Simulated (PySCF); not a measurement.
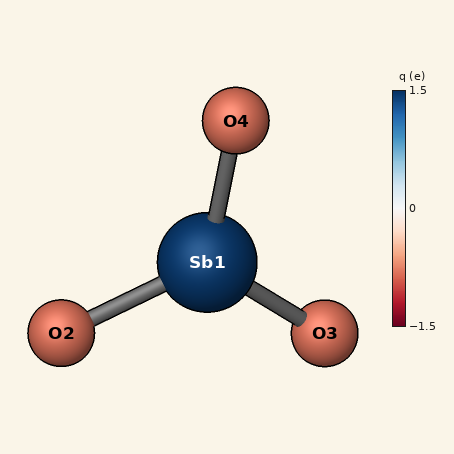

Atoms are coloured by their atomic polar tensor charges. The species has charge −1 and is a spin singlet. The computed structure is the end point of a B3LYP/def2-SVPD with core potentials optimisation. Level of theory: RKS-based B3LYP, Sb def2-SVPD with ECP28, O def2-SVPD; scalar-relativistic core potentials; density fitting (PySCF 2.14.0).

Give the atomic polar tensor charges atom by atom.

```json
{"atom": "Sb1", "value (e)": "1.44"}
{"atom": "O2", "value (e)": "−0.81"}
{"atom": "O3", "value (e)": "−0.81"}
{"atom": "O4", "value (e)": "−0.81"}
```

Cost: the PySCF run behind this (4 atoms in its input) needed 16 s of wall time on 4 threads (processor not recorded).
